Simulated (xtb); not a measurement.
**Run report: CH$_{4}$ClGe, geometry relaxation (part 1 of 3)**

The run: geometry relaxation of CH$_{4}$ClGe, multiplicity 2, SMILES [CH3][GeH][Cl]. Method and program: GFN1-xTB (xtb 6.7.1 later snapshot).

The geometry comes from this level: PBE0-D4/def2-TZVP.

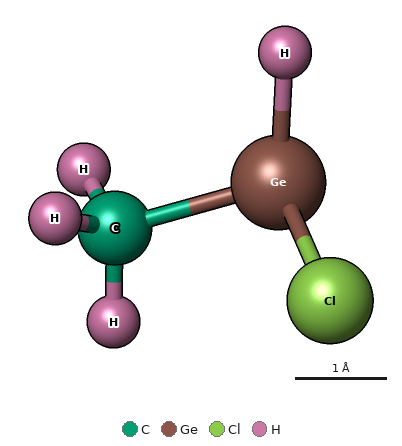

The starting structure (ball-and-stick view, seen at a tilt). Sticks mark near contacts. Bond lengths as drawn: Cl–Ge 2.17 Å, C–Ge 1.96 Å, C–H 1.09 Å and Ge–H 1.55 Å.

### The input (mol.xyz)
```
7

C     -0.73310000     0.43840000    -0.26190000
Ge     0.70540000    -0.88550000    -0.18310000
Cl     1.01700000    -1.36170000     1.90950000
H     -0.43340000     1.31450000     0.31730000
H     -1.64620000     0.02140000     0.16080000
H     -0.90990000     0.72940000    -1.29820000
H      2.06140000    -0.32450000    -0.69010000
```

### File input.inp
```
$chrg 0
$spin 1
$end
```

Machine: 1 thread of Arm Neoverse V2, 24 GiB of memory available, shared host.

Command:
```bash
xtb mol.xyz -I input.inp --ohess tight --gfn 1 > xtb.out 2> xtb.err
```

### Log
```
* xtb version 6.7.1
   ID    Z sym.   atoms
    1    6 C      1
    2   32 Ge     2
    3   17 Cl     3
    4    1 H      4-7

           -------------------------------------------------
          |                Calculation Setup                |
           -------------------------------------------------

          program call               : xtb mol.xyz -I input.inp --ohess tight --gfn 1
          coordinate file            : mol.xyz
          omp threads                :                     1

           -------------------------------------------------
          |                 G F N 1 - x T B                 |
           -------------------------------------------------

      * Hamiltonian:
        H0-scaling (s, p, d)           1.850000    2.250000    2.000000
        zeta-weighting                 0.000000
      * Dispersion:
        s8                             2.400000
        a1                             0.630000
        a2                             5.000000
        s9                             0.000000
      * Repulsion:
        kExp                           1.500000
        rExp                           1.000000
      * Coulomb:
        alpha                          2.000000
        third order                    atomic
        anisotropic                    false
      * Halogen bond correction:
        rad-scale                      1.300000
        damping                        0.440000

          ...................................................
          :                      SETUP                      :
          :.................................................:
          :  # basis functions                  32          :
          :  # atomic orbitals                  30          :
          :  # shells                           16          :
          :  # electrons                        19          :
          :  # halogen bonds                     0          :
          :  max. iterations                   250          :
          :  Hamiltonian                  GFN1-xTB          :
          :  restarted?                      false          :
          :  GBSA solvation                  false          :
          :  PC potential                    false          :
          :  electronic temp.          300.0000000     K    :
          :  accuracy                    1.0000000          :
          :  -> integral cutoff          0.2500000E+02      :
          :  -> integral neglect         0.1000000E-07      :
          :  -> SCF convergence          0.1000000E-05 Eh   :
          :  -> wf. convergence          0.2000000E-04 e    :
          :  Broyden damping             0.4000000          :
          :  net charge                          0          :
          :  unpaired electrons                  1          :
          ...................................................

 iter      E             dE          RMSdq      gap      omega  full diag
   1    -10.2396823 -0.102397E+02  0.598E+00    4.88       0.0  T
   2    -10.2471508 -0.746853E-02  0.357E+00    4.65       1.0  T
   3    -10.2304975  0.166534E-01  0.124E+00    4.74       1.0  T
   4    -10.2495186 -0.190211E-01  0.191E-01    4.64       1.0  T
   5    -10.2496496 -0.131016E-03  0.588E-02    4.68       1.0  T
   6    -10.2496713 -0.216848E-04  0.997E-03    4.68       3.8  T
   7    -10.2496716 -0.333412E-06  0.335E-03    4.68      11.3  T
   8    -10.2496717 -0.507907E-07  0.114E-03    4.68      33.1  T
   9    -10.2496717 -0.438410E-08  0.238E-04    4.68     158.6  T
  10    -10.2496717 -0.572605E-09  0.640E-05    4.68     590.2  T
  11    -10.2496717 -0.378293E-10  0.601E-06    4.68    6283.9  T

   *** convergence criteria satisfied after 11 iterations ***

         #    Occupation            Energy/Eh            Energy/eV
      -------------------------------------------------------------
         1        2.0000           -0.8967513             -24.4018
       ...           ...                  ...                  ...
         4        2.0000           -0.5265772             -14.3289
         5        2.0000           -0.5249427             -14.2844
         6        2.0000           -0.4833719             -13.1532
         7        2.0000           -0.4811613             -13.0931
         8        2.0000           -0.4741078             -12.9011
         9        2.0000           -0.4482596             -12.1978
        10        1.0000           -0.3495833              -9.5126 (HOMO)
        11                         -0.1775868              -4.8324 (LUMO)
        12                         -0.1708822              -4.6499
        13                         -0.1531669              -4.1679
        14                         -0.1356184              -3.6904
        15                         -0.1164819              -3.1696
       ...                                ...                  ...
        30                          0.4656730              12.6716
      -------------------------------------------------------------
                  HL-Gap            0.1719965 Eh            4.6803 eV
             Fermi-level           -0.3312533 Eh           -9.0139 eV

 SCC (total)                   0 d,  0 h,  0 min,  0.004 sec
 SCC setup                      ...        0 min,  0.000 sec (  1.231%)
 Dispersion                     ...        0 min,  0.000 sec (  0.534%)
 classical contributions        ...        0 min,  0.000 sec (  0.098%)
 integral evaluation            ...        0 min,  0.001 sec ( 22.610%)
 iterations                     ...        0 min,  0.002 sec ( 38.124%)
 molecular gradient             ...        0 min,  0.001 sec ( 34.069%)
 printout                       ...        0 min,  0.000 sec (  3.124%)

         :::::::::::::::::::::::::::::::::::::::::::::::::::::
         ::                     SUMMARY                     ::
         :::::::::::::::::::::::::::::::::::::::::::::::::::::
         :: total energy             -10.184972799084 Eh    ::
         :: gradient norm              0.023656093297 Eh/a0 ::
         :: HOMO-LUMO gap              4.680261847774 eV    ::
         ::.................................................::
         :: SCC energy               -10.249671694036 Eh    ::
         :: -> electrostatic           0.007052000767 Eh    ::
         :: repulsion energy           0.066715507718 Eh    ::
         :: dispersion energy         -0.002016612765 Eh    ::
         :: halogen bond corr.         0.000000000000 Eh    ::
         :: add. restraining           0.000000000000 Eh    ::
         :: total charge               0.000000000000 e     ::
         :::::::::::::::::::::::::::::::::::::::::::::::::::::

      -----------------------------------------------------------
     |                   =====================                   |
     |                        A N C O P T                        |
     |                   =====================                   |
     |               Approximate Normal Coordinate               |
     |                Rational Function Optimizer                |
      -----------------------------------------------------------

          ...................................................
          :                      SETUP                      :
          :.................................................:
          :   optimization level             tight          :
          :   max. optcycles                   200          :
          :   ANC micro-cycles                  20          :
          :   degrees of freedom                15          :
          :.................................................:
          :   RF solver                   davidson          :
          :   write xtbopt.log                true          :
          :   linear?                        false          :
          :   energy convergence         0.1000000E-05 Eh   :
          :   grad. convergence          0.8000000E-03 Eh/α :
          :   maximum RF displ.          1.0000000          :
          :   Hlow (freq-cutoff)         0.1000000E-01      :
          :   Hmax (freq-cutoff)         5.0000000          :
          :   S6 in model hess.         20.0000000          :
          ...................................................

generating ANC from exact Hessian ...
Using Lindh-Hessian (1995)
 Shifting diagonal of input Hessian by    8.1360971664317001E-003
 Lowest  eigenvalues of input Hessian
    0.000000    0.000000    0.000000    0.000000    0.000000    0.000000
    0.010000    0.011208    0.013355    0.014726    0.035268    0.036884
    0.088788    0.124642    0.125451    0.185640    0.305909    0.386982
 Highest eigenvalues
    0.185640    0.305909    0.386982    0.788235    1.073935    1.080833

........................................................................
.............................. CYCLE    1 ..............................
........................................................................

 iter      E             dE          RMSdq      gap      omega  full diag
   1    -10.2496717 -0.102497E+02  0.183E-06    4.68       0.0  T
   2    -10.2496717 -0.195399E-13  0.106E-06    4.68   35750.7  T
   3    -10.2496717 -0.532907E-14  0.471E-07    4.68   80299.1  T
     SCC iter.                  ...        0 min,  0.000 sec
     gradient                   ...        0 min,  0.001 sec
 * total energy  :   -10.1849728 Eh     change       -0.2575717E-12 Eh
   gradient norm :     0.0236561 Eh/α   predicted     0.0000000E+00 (-100.00%)
   displ. norm   :     0.4134879 α      lambda       -0.5139349E-02
   maximum displ.:     0.3078892 α      in ANC's #3, #2, #4, ...

........................................................................
.............................. CYCLE    2 ..............................
........................................................................

 iter      E             dE          RMSdq      gap      omega  full diag
   1    -10.2480866 -0.102481E+02  0.246E-01    4.92       0.0  T
   2    -10.2481211 -0.345358E-04  0.104E-01    4.92       1.0  T
   3    -10.2480867  0.344360E-04  0.720E-02    4.94       1.0  T
   4    -10.2481467 -0.600438E-04  0.138E-02    4.93       2.7  T
   5    -10.2481475 -0.749583E-06  0.451E-03    4.93       8.4  T
   6    -10.2481475 -0.179874E-08  0.536E-04    4.93      70.5  T
   7    -10.2481475 -0.834012E-09  0.125E-04    4.93     302.1  T
   8    -10.2481475 -0.958593E-10  0.142E-05    4.93    2668.3  T
     SCC iter.                  ...        0 min,  0.001 sec
     gradient                   ...        0 min,  0.001 sec
 * total energy  :   -10.1850362 Eh     change       -0.6341830E-04 Eh
   gradient norm :     0.0228628 Eh/α   predicted    -0.3009021E-02 (4644.72%)
   displ. norm   :     0.2116036 α      lambda       -0.3545959E-02
   maximum displ.:     0.1726369 α      in ANC's #3, #6, #5, ...

........................................................................
.............................. CYCLE    3 ..............................
........................................................................

 iter      E             dE          RMSdq      gap      omega  full diag
   1    -10.2525124 -0.102525E+02  0.206E-01    4.88       0.0  T
   2    -10.2525419 -0.295180E-04  0.109E-01    4.86       1.0  T
   3    -10.2525006  0.413083E-04  0.545E-02    4.87       1.0  T
   4    -10.2525581 -0.574591E-04  0.117E-02    4.85       3.2  T
   5    -10.2525583 -0.234851E-06  0.397E-03    4.86       9.5  T
   6    -10.2525583 -0.856680E-08  0.532E-04    4.86      71.1  T
   7    -10.2525583 -0.136895E-08  0.258E-05    4.86    1466.6  T
   8    -10.2525583 -0.345146E-11  0.497E-06    4.86    7599.2  T
     SCC iter.                  ...        0 min,  0.001 sec
     gradient                   ...        0 min,  0.001 sec
 * total energy  :   -10.1866870 Eh     change       -0.1650742E-02 Eh
   gradient norm :     0.0049988 Eh/α   predicted    -0.1852369E-02 (  12.21%)
   displ. norm   :     0.1031730 α      lambda       -0.2624230E-03
   maximum displ.:     0.0668276 α      in ANC's #2, #3, #7, ...

........................................................................
.............................. CYCLE    4 ..............................
........................................................................
```

The xtb run behind this (7 atoms in its input) took 0.18 s of wall time on one thread of Arm Neoverse V2. The machine was shared, so the time is rough.
